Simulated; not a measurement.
**The perfect armchair MoS2 nanoribbon (N = 5, bare edges)**

Aim: is the armchair MoS2 nanoribbon (N = 5, bare edges) a metal or a semiconductor?

Main program and level: unnamed code; DFT PBE, plane waves, PAW; relaxation of a wire's period, in the first sound run; inputs show where later runs differ.

## (1) The structure

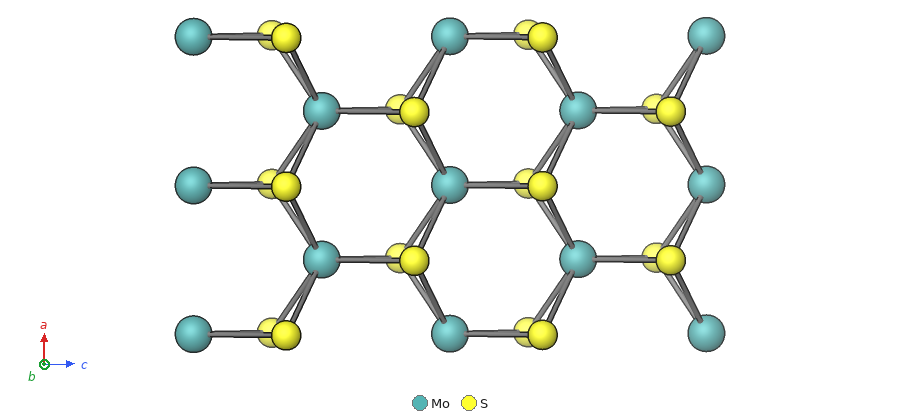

Start, viewed from the side, with the c axis across the page; molybdenum teal, sulfur yellow. 1×1×2 cells are drawn. Some periodic images of atoms are drawn too.

The cell holds 15 atoms: 5 Mo and 10 S. Cell: a = 13.360 Å, b = 10.120 Å, c = 5.508 Å, α = 90.0°, β = 90.0°, γ = 90.0°. Vacuum lies along a and b. The structure's axis is c.

## (2) Relaxation of atoms and period

Band widths follow the bond lengths, so the wire is relaxed first. The atoms and the third cell vector are free; the box across stays fixed as vacuum. Moments are seeded so that a magnetic state can form if it lies lower. A Fermi-Dirac smearing is set since the result may be a metal. The pressure printed is a third of the stress's trace over the whole box, vacuum included; only the stress along the axis is relaxed.

Input file input.yaml:

```yaml
crystal:
  lattice:
    - [13.36, 0.0, 0.0]
    - [0.0, 10.12, 0.0]
    - [0.0, 0.0, 5.5079215681]
  atoms:
    - { symbol: Mo, position: [0.261976048, 0.5, 0.0], spin: 0.3 }
    - { symbol: Mo, position: [0.5, 0.5, 0.0] }
    - { symbol: Mo, position: [0.738023952, 0.5, 0.0], spin: 0.3 }
    - { symbol: S, position: [0.261976048, 0.654150198, 0.333333333] }
    - { symbol: S, position: [0.261976048, 0.345849802, 0.333333333] }
    - { symbol: S, position: [0.5, 0.654150198, 0.333333333] }
    - { symbol: S, position: [0.5, 0.345849802, 0.333333333] }
    - { symbol: S, position: [0.738023952, 0.654150198, 0.333333333] }
    - { symbol: S, position: [0.738023952, 0.345849802, 0.333333333] }
    - { symbol: Mo, position: [0.380988024, 0.5, 0.5] }
    - { symbol: Mo, position: [0.619011976, 0.5, 0.5] }
    - { symbol: S, position: [0.380988024, 0.654150198, 0.833333333] }
    - { symbol: S, position: [0.380988024, 0.345849802, 0.833333333] }
    - { symbol: S, position: [0.619011976, 0.654150198, 0.833333333] }
    - { symbol: S, position: [0.619011976, 0.345849802, 0.833333333] }
magnetization:
  spin_polarized: true
kpoints:
  mp_grid: { grid: [1, 1, 15] }
scf:
  occupations: { method: fermi_dirac, width: 0.05 }
hamiltonian:
  xc: pbe
relax:
  cell: { fix: [a, b, alpha, beta, gamma] }
  max_steps: 60
```

The run is started by

```
$ dft run input.yaml --threads 8 --pin off --max-ram 16384MiB --backend cpu --events-out ev --progress --plain --runs-dir out
```

Numbers of over 12 decimals in the logs are rounded to 6 here.

The program printed:

```text
Engine: dft, x86_64-unknown-linux-gnu
Pseudopotentials: kind: paw
Pseudopotential: Mo, paw, valence charge 14, recommended cutoff 420 eV (normal), Mo.paw
Pseudopotential: S, paw, valence charge 6, recommended cutoff 420 eV (normal), S.paw
Functional definition: PBE
  parameter kappa = 0.804
  parameter beta = 0.066725
  exchange = pbe_x(kappa = kappa, mu = beta*pi^2/3)
  correlation = pbe_c(beta = beta)
Crystal: 15 atoms, lattice volume = 744.689 Å³
Basis set: ecut = 420 eV, 14535 PW (Γ), exchange–correlation on 180×144×80 points (8 copies of the dense FFT grid, shifted against one another)
Bands: 81, of which v1, the nominal top of the filled ones, is band 65 counted from 1 (64 counted from 0)
Symmetry: 4 space group operations
Space group: Pmm2 (ITA 25), of the structure as read, at distance tolerance 9.1e-5 Å
Magnetic group: BNS 25.57 (UNI 155), of the structure as read, at distance tolerance 9.1e-5 Å
k-points: 8 of 15 (time reversal used)
Non-local potential: Mo, projectors of the file, l = 0: 3, l = 1: 2, l = 2: 2, l = 3: 1
Non-local potential: S, projectors of the file, l = 0: 2, l = 1: 2, l = 2: 2
PAW form: soft (Blöchl's): semilocal exchange-correlation on the pseudo side does not see the compensation charge
PAW one-centre angular grid: Mo, 590 points (default); XC on 64 Gauss nodes
PAW one-centre angular grid: S, 110 points (default); XC on 64 Gauss nodes
Initial density: superposition of atomic densities (neutral atoms: chi_scale 0, normalization atom)
Starting moments: Σ|m| = 0.6 μB on 2 of 15 sites
Initial wavefunctions: pseudopotential atomic-orbital guess
Functional: x = pbe(κ = 0.804, μ = 0.219515), c = pbe(β = 0.066725)
SCF iter   1: F=—  HF=-33813.631519 eV  |F-HF|=—  |Δ(HF+E_count)|=         —  Δρ=2.84e-2 (↑2.84e-2 ↓2.74e-2)  dr2=4.17e1  dr2_m=8.78e-3  M=0.149 μB ∫|m|=0.535 μB  β_m=0.30  ethr=3.10e-3  ⟨swp⟩=8.6  Hψ=5945  notcnv=0
Mixer restart at iter 1: flushing history
preconditioner: auto → LDOS  [metal: Δε(μ)=0.079 eV  Ē_g=7.767 eV  σ=0.050 eV  W_gap=0.37  n_scr=108 (ndim 8)  ℏωp=12.9 eV  f_vac=0.523  D(μ)=2.76/eV (n_scr^D=8)]
spin=Collinear: LDOS preconditioning applied to the charge; magnetization (m = ρ↑ − ρ↓) channel mixes plain (no charge-response kernel on spin).
SCF iter   2: F=—  HF=-33806.428318 eV  |F-HF|=—  |Δ(HF+E_count)|=    7.20e0  Δρ=1.14e-2 (↑1.14e-2 ↓1.08e-2)  dr2=6.69e0  dr2_m=5.86e-3  M=0.042 μB ∫|m|=0.552 μB  β_m=0.34  ethr=3.10e-3  ⟨swp⟩=3.0  Hψ=2910  notcnv=0  defer=52
preconditioner: auto → Resta (q_TF=auto, 2.040 Å⁻¹)  ε∞=4.4  [insulator: Δε(μ)=0.248 eV  Ē_g=7.008 eV  σ=0.050 eV  W_gap=0.84  n_scr=108 (ndim 8)  ℏωp=12.9 eV  f_vac=0.531  D(μ)=1.01/eV (n_scr^D=2)  ε∞_Penn≈4.4  vacuum switching on, ρ_ref=3.6e-3 e/Å³]
spin=Collinear: Resta preconditioning applied to the charge; magnetization (m = ρ↑ − ρ↓) channel mixes plain (no charge-response kernel on spin).
SCF iter   3: F=—  HF=-33805.663447 eV  |F-HF|=—  |Δ(HF+E_count)|=   7.65e-1  Δρ=6.93e-3 (↑6.89e-3 ↓6.93e-3)  dr2=1.40e0  dr2_m=2.14e-3  M=0.079 μB ∫|m|=0.517 μB  β_m=0.39  ethr=3.10e-3  ⟨swp⟩=3.1  Hψ=2208  notcnv=0  defer=42
SCF iter   4: F=—  HF=-33805.463501 eV  |F-HF|=—  |Δ(HF+E_count)|=   2.00e-1  Δρ=3.91e-3 (↑3.82e-3 ↓3.91e-3)  dr2=4.46e-1  dr2_m=1.07e-3  M=0.068 μB ∫|m|=0.479 μB  β_m=0.51  ethr=1.08e-3  ⟨swp⟩=2.9  Hψ=1837  notcnv=0  defer=42
SCF iter   5: F=—  HF=-33805.478575 eV  |F-HF|=—  |Δ(HF+E_count)|=   1.51e-2  Δρ=2.65e-3 (↑2.65e-3 ↓2.59e-3)  dr2=4.78e-1  dr2_m=5.63e-4  M=0.041 μB ∫|m|=0.418 μB  β_m=0.42  ethr=3.43e-4  ⟨swp⟩=3.1  Hψ=2190  notcnv=0  defer=42
SCF iter   6: F=—  HF=-33805.437110 eV  |F-HF|=—  |Δ(HF+E_count)|=   4.15e-2  Δρ=7.22e-4 (↑7.20e-4 ↓7.22e-4)  dr2=1.86e-2  dr2_m=3.65e-4  M=0.048 μB ∫|m|=0.387 μB  β_m=0.53  ethr=3.43e-4  ⟨swp⟩=2.9  Hψ=1844  notcnv=0  defer=48
SCF iter   7: F=—  HF=-33805.441390 eV  |F-HF|=—  |Δ(HF+E_count)|=         —  Δρ=5.61e-4 (↑5.61e-4 ↓5.54e-4)  dr2=5.42e-3  dr2_m=1.45e-3  M=0.021 μB ∫|m|=0.247 μB  β_m=0.53  ethr=1.43e-5  ⟨swp⟩=2.0  Hψ=2164  notcnv=0  defer=48
SCF iter   8: F=—  HF=-33805.442023 eV  |F-HF|=—  |Δ(HF+E_count)|=   6.33e-4  Δρ=3.59e-4 (↑3.59e-4 ↓3.42e-4)  dr2=1.23e-3  dr2_m=7.00e-4  M=0.016 μB ∫|m|=0.194 μB  β_m=0.77  ethr=4.17e-6  ⟨swp⟩=1.9  Hψ=1791  notcnv=0  defer=48
SCF iter   9: F=—  HF=-33805.442592 eV  |F-HF|=—  |Δ(HF+E_count)|=   5.69e-4  Δρ=1.60e-4 (↑1.60e-4 ↓1.34e-4)  dr2=4.19e-4  dr2_m=1.14e-4  M=0.007 μB ∫|m|=0.092 μB  β_m=0.83  ethr=9.47e-7  ⟨swp⟩=2.5  Hψ=2616  notcnv=0  defer=48
SCF iter  10: F=—  HF=-33805.442652 eV  |F-HF|=—  |Δ(HF+E_count)|=   6.05e-5  Δρ=8.23e-5 (↑6.43e-5 ↓8.23e-5)  dr2=2.88e-5  dr2_m=3.39e-5  M=0.004 μB ∫|m|=0.052 μB  β_m=0.91  ethr=3.23e-7  ⟨swp⟩=2.0  Hψ=2024  notcnv=0  defer=48
SCF iter  11: F=—  HF=-33805.442714 eV  |F-HF|=—  |Δ(HF+E_count)|=   6.13e-5  Δρ=3.36e-5 (↑3.36e-5 ↓3.02e-5)  dr2=2.97e-5  dr2_m=4.43e-6  M=0.002 μB ∫|m|=0.019 μB  β_m=0.95  ethr=2.22e-8  ⟨swp⟩=2.5  Hψ=2419  notcnv=0  defer=48
SCF iter  12: F=—  HF=-33805.442719 eV  |F-HF|=—  |Δ(HF+E_count)|=   5.74e-6  Δρ=2.36e-5 (↑2.36e-5 ↓2.12e-5)  dr2=3.73e-5  dr2_m=6.42e-7  M=0.001 μB ∫|m|=0.007 μB  β_m=0.74  ethr=2.22e-8  ⟨swp⟩=2.0  Hψ=2312  notcnv=0  defer=48
SCF iter  13: F=—  HF=-33805.442719 eV  |F-HF|=—  |Δ(HF+E_count)|=   6.15e-7  Δρ=1.40e-5 (↑1.28e-5 ↓1.40e-5)  dr2=1.17e-5  dr2_m=4.22e-7  M=0.000 μB ∫|m|=0.005 μB  β_m=0.64  ethr=2.22e-8  ⟨swp⟩=2.0  Hψ=1850  notcnv=0  defer=48
SCF iter  14: F=—  HF=-33805.442719 eV  |F-HF|=—  |Δ(HF+E_count)|=   1.08e-7  Δρ=6.38e-6 (↑4.69e-6 ↓6.38e-6)  dr2=6.16e-7  dr2_m=1.44e-7  M=0.000 μB ∫|m|=0.003 μB  β_m=0.79  ethr=8.99e-9  ⟨swp⟩=2.1  Hψ=1821  notcnv=0  defer=48
SCF iter  15: F=—  HF=-33805.442719 eV  |F-HF|=—  |Δ(HF+E_count)|=   4.10e-7  Δρ=3.02e-6 (↑2.58e-6 ↓3.02e-6)  dr2=1.63e-7  dr2_m=3.84e-8  M=0.000 μB ∫|m|=0.001 μB  β_m=0.88  ethr=4.74e-10  ⟨swp⟩=2.0  Hψ=2374  notcnv=0  defer=48
SCF iter  16: F=—  HF=-33805.442719 eV  |F-HF|=—  |Δ(HF+E_count)|=   8.56e-8  Δρ=2.55e-6 (↑2.44e-6 ↓2.55e-6)  dr2=3.50e-7  dr2_m=1.26e-8  M=0.000 μB ∫|m|=0.001 μB  β_m=0.71  ethr=1.25e-10  ⟨swp⟩=2.0  Hψ=2284  notcnv=0  defer=48
SCF iter  17: F=—  HF=-33805.442719 eV  |F-HF|=—  |Δ(HF+E_count)|=   8.35e-9  Δρ=1.25e-6 (↑1.25e-6 ↓1.21e-6)  dr2=5.79e-8  dr2_m=5.24e-9  M=0.000 μB ∫|m|=0.001 μB  β_m=0.86  ethr=1.25e-10  ⟨swp⟩=2.1  Hψ=1591  notcnv=0  defer=48
SCF iter  18: F=—  HF=-33805.442719 eV  |F-HF|=—  |Δ(HF+E_count)|=   6.18e-9  Δρ=5.65e-7 (↑3.78e-7 ↓5.65e-7)  dr2=7.76e-9  dr2_m=8.95e-10  M=0.000 μB ∫|m|=0.000 μB  β_m=0.78  ethr=4.46e-11  ⟨swp⟩=2.0  Hψ=2247  notcnv=0  defer=48
[...]
relax step   8: F+E_penalty+E_count = -33806.22165348 eV  Δ(F+E_penalty+E_count) = -2.094e-5 eV  max|allowed force component| = 2.978e-3 eV/Å  Δτ_max = 0.0008 Å  P = +0.017 GPa  Ω = 736.043 Å³  fix = [a, b, alpha, beta, gamma]  reactions: a +0.009, b +0.041 GPa  (9 SCF iters, dr2 threshold 6.27e-9 eV, accepted)
iter 1 solved again at ethr=1.97e-7 eV; its pass at ethr=3.10e-3 eV (dr2=2.56e-4 eV) is discarded
SCF iter   1: F=—  HF=-33806.221655 eV  |F-HF|=—  |Δ(HF+E_count)|=         —  Δρ=2.93e-7 (↑2.93e-7 ↓2.91e-7)  dr2=3.05e-9  dr2_m=3.22e-13  M=0.000 μB ∫|m|=0.000 μB  β_m=0.65  ethr=1.97e-7  ⟨swp⟩=4.2  Hψ=10220  notcnv=0
eigensolver tolerance schedule: the retry pair's looser diagonalisation over-reported the residual by 84086.94 of it (diagonalisation noise at an unbounded share of the residual, at the tolerance the schedule requests for it); recorded, not acted on — ethr = c·dr2/N_el stays at c = 1.0e-1
spin=Collinear: Resta preconditioning applied to the charge; magnetization (m = ρ↑ − ρ↓) channel mixes plain (no charge-response kernel on spin).
SCF iter   2: F=—  HF=-33806.221653 eV  |F-HF|=—  |Δ(HF+E_count)|=   1.02e-6  Δρ=2.56e-7 (↑2.56e-7 ↓2.55e-7)  dr2=5.31e-9  dr2_m=1.42e-13  M=0.000 μB ∫|m|=0.000 μB  β_m=0.30  ethr=2.35e-12  ⟨swp⟩=4.5  Hψ=4194  notcnv=0
SCF iter   3: F=—  HF=-33806.221653 eV  |F-HF|=—  |Δ(HF+E_count)|=  6.55e-10  Δρ=1.15e-7 (↑1.15e-7 ↓1.15e-7)  dr2=4.63e-10  dr2_m=1.36e-13  M=0.000 μB ∫|m|=0.000 μB  β_m=0.27  ethr=2.35e-12  ⟨swp⟩=2.1  Hψ=1858  notcnv=0
SCF iter   4: F=—  HF=-33806.221653 eV  |F-HF|=—  |Δ(HF+E_count)|=  6.55e-11  Δρ=8.51e-8 (↑8.51e-8 ↓8.42e-8)  dr2=2.65e-10  dr2_m=9.17e-14  M=0.000 μB ∫|m|=0.000 μB  β_m=0.64  ethr=1.00e-12  ⟨swp⟩=1.0  Hψ=1296  notcnv=0
SCF iter   5: F=—  HF=-33806.221653 eV  |F-HF|=—  |Δ(HF+E_count)|=  4.37e-11  Δρ=4.39e-8 (↑4.39e-8 ↓4.09e-8)  dr2=1.51e-10  dr2_m=3.45e-14  M=0.000 μB ∫|m|=0.000 μB  β_m=0.53  ethr=1.00e-12  ⟨swp⟩=2.0  Hψ=1998  notcnv=0
SCF iter   6: F=-33806.221653 eV  HF=-33806.221653 eV  |F-HF|=1.02e-10  |Δ(HF+E_count)|=  7.28e-12  Δρ=4.57e-8 (↑4.57e-8 ↓4.45e-8)  dr2=1.19e-10  dr2_m=1.81e-14  M=0.000 μB ∫|m|=0.000 μB  ethr=1.00e-12  ⟨swp⟩=4.0  Hψ=3890  notcnv=0
the starting moments were not kept: the SCF closed with an absolute magnetisation of 1.1e-6 μB, where they sum to 0.6 μB in size (2 sites). That is at most 0.1 of that sum. Measured as dr2_m measures the in/out step, that magnetisation stands 5.0e-14 eV from none, at or under the dr2_threshold of 1.5e-10 eV: it is no larger than a step whose dr2_m would equal this threshold.
SCF 9 converged in 6 iterations: F = -33806.221653 eV  dr2 = 1.19e-10
relax step   9: F+E_penalty+E_count = -33806.22165348 eV  Δ(F+E_penalty+E_count) = -3.711e-10 eV  max|allowed force component| = 2.983e-3 eV/Å  Δτ_max = 0.0000 Å  P = +0.017 GPa  Ω = 736.043 Å³  fix = [a, b, alpha, beta, gamma]  reactions: a +0.009, b +0.041 GPa  stress off target by 1.67e-4 GPa on what of the cell is left free  SCF on the basis re-selected at this cell (its energy is not comparable with the rows above)  (6 SCF iters)
basis re-selected at this cell: Δ(F+E_penalty+E_count) = -3.711e-10 eV, ΔP = +0.000 GPa vs the last step (what re-selecting the basis moved, of the pressure what is left beyond the Pulay correction that the steps carried, after the strain that the cell walked since its last selection, with what the two solves' SCF thresholds leave and, on support functions, any second-order correction that the steps lacked; it is no  [...]
SCF converged after 6 iterations
Magnetization: 0.0000 μB (65.0000 up, 65.0000 down)
Absolute magnetization: 0.0000 μB (∫|ρ↑−ρ↓|, with the PAW one-centre terms)
Spin contamination: 0.0000 ħ² per cell (⟨S²⟩ above its minimum at these occupations)
Per-site moments (μB) at R_I (Å): [(1.5184209637042262e-7, 0.943614), (-6.4428134498982e-8, 0.994748), (1.5184209640719748e-7, 0.943614), (-2.8584345667901897e-8, 0.943614), (-2.8584345652149887e-8, 0.943614), (9.996847945130621e-9, 0.994748), (9.996848054218857e-9, 0.994748), (-2.8584345655782454e-8, 0.943614), (-2.8584345631673547e-8, 0.943614), (-8.171563513114212e-8, 0.977258), (-8.171563518753996e-8, 0.977258), (-2.5807010333553e-10, 0.977258), (-2.580700193704349e-10, 0.977258), (-2.580701272967192e-10, 0.977258), (-2.5807002249486167e-10, 0.977258)]
Free energy (F): -33806.221653 eV
Harris-Foulkes:  -33806.221653 eV  (|F-HF|=1.02e-10)
Internal energy: -33806.215147 eV  (E = F + TS)
E sigma→0 (E₀):  -33806.218400 eV
Entropy (-TS):   -0.006506 eV (-0.434 meV/atom)
Fermi energy:    0.587454 eV
--- Per-component energies (eV) ---
  E_band       = -2065.760553
  E_kinetic    = 3268.387516
  E_local      = -34040.430315  (includes V_loc(G=0)·N_el)
  E_nonlocal   = 999.328124
  E_hartree    = 15243.058435
  E_xc         = -1882.893429
  E_vxc        = -2011.383217  (∫ρ·V_xc dr)
  E_paw        = -22008.442348  (= ΣΔE_a)
  E_vpaw       = -767.780650  (= ΣTr[D̂ρ^β])
  E_aug_tail   = 0.000216  (compensation charges beyond the density's cutoff)
  E_ewald      = 4614.776654
  E_smearing   = -0.006506  (= −TS)
  E_closure    = 0.000000  (closes the sum)
  Σ components = -33806.221653   (vs F -33806.221653, Δ=0.00e0)
--- Forces (eV/Å), atoms counted from 1 ---
  atom   1  Mo    -0.00298316    -0.00000000     0.00260182
  atom   2  Mo     0.00000000    -0.00000000     0.00085240
  atom   3  Mo     0.00298316    -0.00000000     0.00260182
  atom   4  S      0.00058415    -0.00023774    -0.00131515
  atom   5  S      0.00058415     0.00023774    -0.00131515
  atom   6  S      0.00000000     0.00031379     0.00060893
  atom   7  S      0.00000000    -0.00031379     0.00060893
  atom   8  S     -0.00058415    -0.00023774    -0.00131515
  atom   9  S     -0.00058415     0.00023774    -0.00131515
  atom  10  Mo     0.00029814     0.00000000    -0.00032155
  atom  11  Mo    -0.00029814     0.00000000    -0.00032155
  atom  12  S      0.00048271    -0.00119115    -0.00034085
  atom  13  S      0.00048271     0.00119115    -0.00034085
  atom  14  S     -0.00048271    -0.00119115    -0.00034085
  atom  15  S     -0.00048271     0.00119115    -0.00034085
  max |Σ_I F_I| component: 6.83e-6 eV/Å
--- Stress (GPa, compression-positive) ---
        0.009298       0.000000       0.000000
        0.000000       0.040712      -0.000000
        0.000000      -0.000000       0.000167
  P = ⅓ Tr σ = 0.0167 GPa (0.167 kbar)
--- Relaxed structure (7 steps of the walk, 7 accepted, 2 SCFs on fresh bases) ---
  F+E_penalty+E_count = -33806.22165348 eV   max|allowed force component| = 2.983e-3 eV/Å   (the final SCF, on the basis selected at the relaxed cell)
  cell:  # Å, volume = 736.0430 Å³
    - [13.36, 0, 0]
    - [0, 10.12, 0]
    - [0, 0, 5.443976]
  atoms:
    - { symbol: Mo, position: [0.275221, 0.500000, 0.021808] }
    - { symbol: Mo, position: [0.500000, 0.500000, -0.011637] }
    - { symbol: Mo, position: [0.724779, 0.500000, 0.021808] }
    - { symbol: S, position: [0.255185, 0.653913, 0.325597] }
    - { symbol: S, position: [0.255185, 0.346087, 0.325597] }
    - { symbol: S, position: [0.500000, 0.648281, 0.335120] }
    - { symbol: S, position: [0.500000, 0.351719, 0.335120] }
    - { symbol: S, position: [0.744815, 0.653913, 0.325597] }
    - { symbol: S, position: [0.744815, 0.346087, 0.325597] }
    - { symbol: Mo, position: [0.374135, 0.500000, 0.508372] }
    - { symbol: Mo, position: [0.625865, 0.500000, 0.508372] }
    - { symbol: S, position: [0.381364, 0.658586, 0.827995] }
    - { symbol: S, position: [0.381364, 0.341414, 0.827995] }
    - { symbol: S, position: [0.618636, 0.658586, 0.827995] }
    - { symbol: S, position: [0.618636, 0.341414, 0.827995] }
```

The job ended after 77 s (8 threads of Intel Xeon Platinum 8559C (Emerald Rapids), shared host; peak memory 2.7 GiB).

Relaxation path:

```tsv
step	energy less that of the first step (eV)	largest force component (eV/Å)	pressure (GPa)	volume (Å³)
1	0.0000	1.9514	-1.40	744.69
2	-0.6948	0.8520	0.27	734.29
3	-0.7618	0.2442	0.05	734.06
4	-0.7757	0.1399	0.05	733.80
5	-0.7771	0.0703	-0.07	738.01
6	-0.7792	0.0100	0.02	736.04
7*	-0.7789	0.0100	0.02	736.04
8	-0.7789	0.0030	0.02	736.04
9*	-0.7789	0.0030	0.02	736.04
```

Relaxation steps marked * repeat the geometry before them on a plane-wave basis chosen anew for their cell, so energy and pressure can jump there.

The run keeps the 4 symmetry operations that it works with, so distortions that break them were not tested.

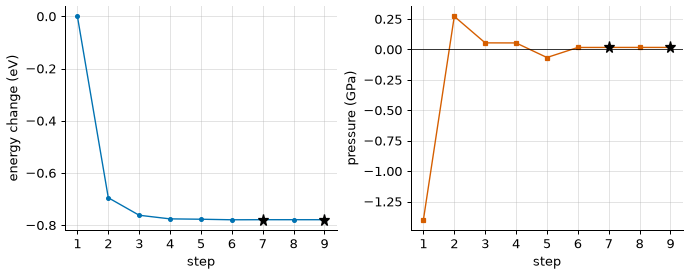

Energy and pressure along the relaxation. Stars mark steps on a basis chosen anew.

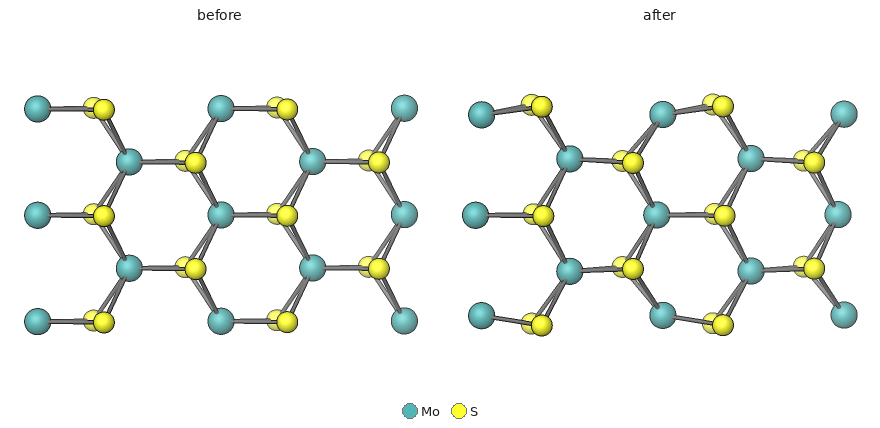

The structure before and after the relaxation, drawn at the same scale.

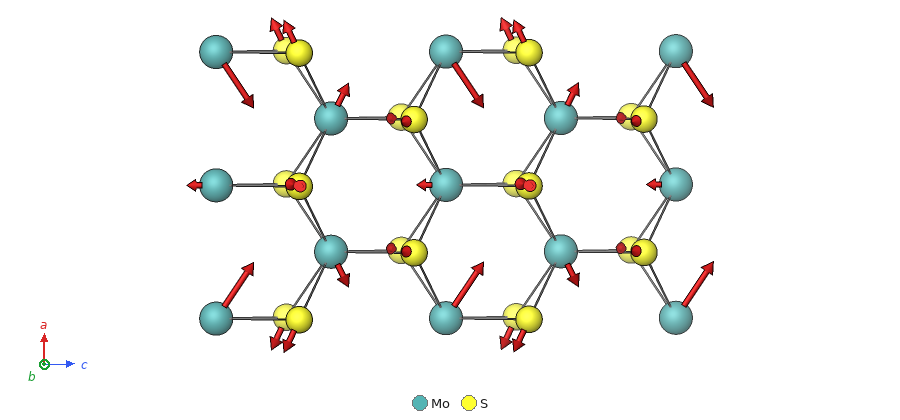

Displacements in the relaxation, exaggerated, measured against the changing cell; the longest in the cell stands for 0.21 Å. 1×1×2 cells are drawn. Some periodic images of atoms are drawn too.

```tsv
cell as run	before	after	change
c (Å)	5.508	5.444	-1.2 %
```

The atoms that moved most (Å, along periodic axes as changes of fractional coordinates times the final cell, across vacuum about the mean position):

```tsv
atom	dx	dy	dz	length
Mo1	0.177	0.000	0.119	0.213
Mo3	-0.177	0.000	0.119	0.213
Mo10	-0.092	0.000	0.046	0.102
Mo11	0.092	0.000	0.046	0.102
S9	0.091	0.002	-0.042	0.100
S8	0.091	-0.002	-0.042	0.100
S5	-0.091	0.002	-0.042	0.100
S4	-0.091	-0.002	-0.042	0.100
```

This step gave:

```
energy at zero smearing    : -33806.2184 eV
cell length along the wire : 5.444 Å
```

The cell's length comes to 5.444 Å with no moment.

(Part 1 of 4 ends here.)

[Logs are printed without paths, hosts, clocks, repeated set-up lines and the standing remarks that a program may print on its own settings, such as how far it seeks lower states.]

[Hosts, paths, dates, database ids (printed as entryN), source tags and the programs' standing remarks are cut or masked in the printed files.]
